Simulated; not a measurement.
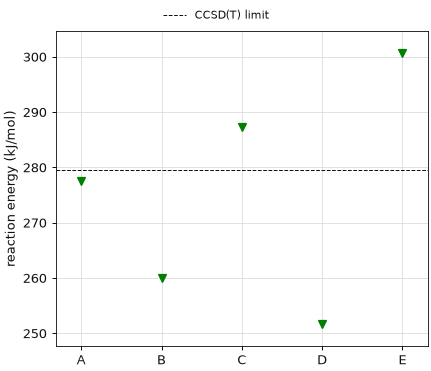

Electronic reaction energy of CH₇AsOSi (OC[SiH2][AsH2]) → CH₂ ([CH2]) [triplet] + SiAsH₅O (O[SiH2][AsH2]) (SMILES in brackets) at several levels (functionals in def2-TZVPP unless a basis is named), isolated molecules at PBE0-D4 triple-zeta geometries, minima by their frequencies, no zero-point or thermal terms. The line is frozen-core CCSD(T) at the basis limit (MP2 extrapolated from triple and quadruple zeta, plus CCSD(T) less MP2 in a smaller set). No dispersion term is added to r2SCAN0. The limit lies 9.0 kJ/mol from CCSD(T)/def2-TZVPP, so the line itself is uncertain by a part of that.

### The letters stand for B3LYP-D4, BHLYP-D4, HSE06-D4, PBE-D4 and r2SCAN0. Which is which?

A: B3LYP-D4 (277.6 kJ/mol); B: BHLYP-D4 (260.1 kJ/mol); C: HSE06-D4 (287.3 kJ/mol); D: r2SCAN0 (251.6 kJ/mol); E: PBE-D4 (300.7 kJ/mol).

Caveats: no scalar relativity up to krypton; outer-core shells are correlated without core-valence functions, which makes the correlated values less sure; one conformer of each flexible molecule; other spin states of the triplet species weren't compared here.
